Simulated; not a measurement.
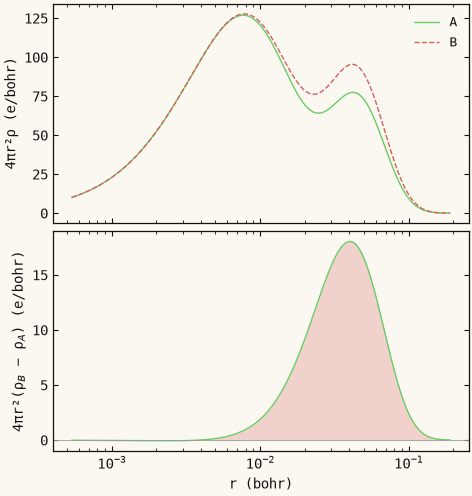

Two charge states of neptunium were computed: Np⁸⁶⁺ in [He] 2s2 2p3 (high spin); Np⁸⁷⁺ in [He] 2s2 2p2 (high spin). Level of theory: scalar-relativistic Kohn-Sham, PBE, spin-polarised, spherical densities, point nucleus. Computed with the in-house radial solver.

The plot shows both radial densities and the radial density of run B less that of run A; on the logarithmic r axis, areas aren't charges.

> Assign A and B and describe the change of the density.

A is Np⁸⁷⁺ in [He] 2s2 2p2 (high spin); B is Np⁸⁶⁺ in [He] 2s2 2p3 (high spin). B holds 1.0 electrons more than A where the difference is positive (most at r = 0.040 bohr) and hardly less anywhere, a net change of +1. The energy of B less that of A is −28.39 keV.

Cost: two timed runs behind this took 0.11 s of wall time each, on one thread (processor not recorded).
